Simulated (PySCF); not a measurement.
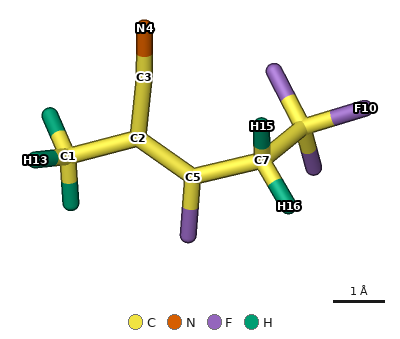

C6H5F4N, before the relaxation. The picture is a stick view, seen at a tilt.

The start comes from GFN2-xTB. Its atoms were then displaced at random by about 0.01 Å.

Computed with PBE0-D3(BJ)/def2-SVP geometry optimisation, gas phase in PySCF 2.14.0, density-fitted response routines.

```xyz
16

C     2.4996   -0.4092    0.0780
C     1.1075    0.2032   -0.0958
C     0.9633    1.5840    0.1896
N     0.9468    2.7106    0.4147
C     0.0370   -0.4757   -0.5273
F     0.1424   -1.7696   -0.8263
C    -1.3388    0.0680   -0.6842
C    -2.1824   -0.2058    0.5480
F    -2.3946   -1.5122    0.7763
F    -3.4117    0.3468    0.4566
F    -1.6483    0.2722    1.6776
H     2.8211   -0.2519    1.1085
H     3.1590    0.1379   -0.5873
H     2.4507   -1.4401   -0.1613
H    -1.3323    1.1407   -0.8309
H    -1.8383   -0.4012   -1.5255
```

Predict the outcome.

The largest move after the best rigid fit is that of F6, 0.14 Å. By element the largest moves are F 0.14 Å, H 0.13 Å, N 0.08 Å, C 0.08 Å. Some distances before and after: C1–H14 1.059 → 1.096 Å, C1–C2 1.531 → 1.499 Å, C8–F10 1.351 → 1.333 Å, C1–H13 1.085 → 1.101 Å. Among the angles between lasting bonds that change: C2–C1–H13 106.3° → 110.6°, C2–C3–N4 175.0° → 178.4°, H12–C1–H14 111.5° → 108.8°. After 6 geometry steps the energy has fallen by 0.149 eV. The run took 2.3 min on 1 thread of Intel(R) Xeon(R) Platinum 8259CL CPU @ 2.50GHz, on a shared host.

Final geometry:

```xyz
16

C     2.4966   -0.4001    0.0402
C     1.1429    0.2293   -0.0992
C     1.0187    1.6296    0.1550
N     0.9503    2.7694    0.3600
C     0.0376   -0.4540   -0.4527
F     0.1301   -1.7570   -0.6890
C    -1.3394    0.0861   -0.6126
C    -2.2531   -0.2432    0.5527
F    -2.3969   -1.5602    0.7061
F    -3.4626    0.2798    0.3514
F    -1.7769    0.2467    1.6964
H     2.8820   -0.2646    1.0620
H     3.2151    0.0695   -0.6487
H     2.4449   -1.4732   -0.1785
H    -1.3124    1.1790   -0.7134
H    -1.7958   -0.3394   -1.5189
```

The end point in the same view:

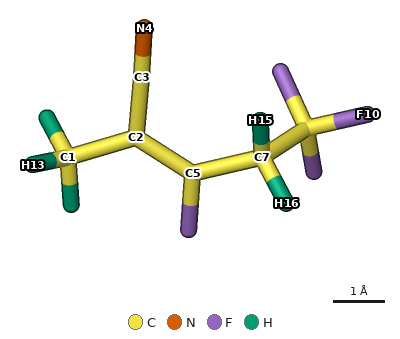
